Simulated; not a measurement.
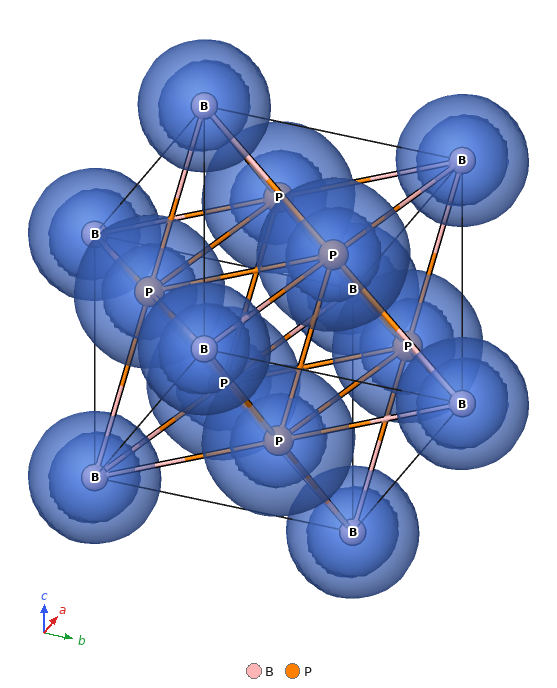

*BP₃. Isosurface of the ELF at 0.65 (blue), seen at an oblique angle. Only the valence region is drawn (cores and ρ < 0.01 e/Å³ removed). Sticks mark near contacts.*

Space group Pm-3m; started from the Cu3Au (L1_2)_221 prototype, which need not be the ambient phase.

Computed with DFT PBE, scalar-relativistic, plane waves, PAW.

In a PAW calculation such maps are meaningful between the atoms, not at the nuclei.

Question: Describe the localisation domains.

Answer: At this value the surface marks out one region wrapped around B (its valence shell) and three regions wrapped around P (the valence shell of each), counted in one cell of 4 atoms. Regions shared between cells count once.

Values along some short contacts:
B–P (2.61 Å): the ELF peaks at about 0.80 in the valence shell of P, 0.8 Å from its nucleus, and drops to about 0.40 between the two atoms. P–P (2.61 Å): the ELF peaks at about 0.80 in the valence shell of P, 0.8 Å from its nucleus, and drops to about 0.45 between the two atoms.

Run time: the PBE cell relaxation behind this (4 atoms in its input) took 8.4 s on one thread of Intel Xeon 6975P-C (Granite Rapids), with a peak memory of 0.38 GiB. The host was shared with other jobs. The program was a development build.
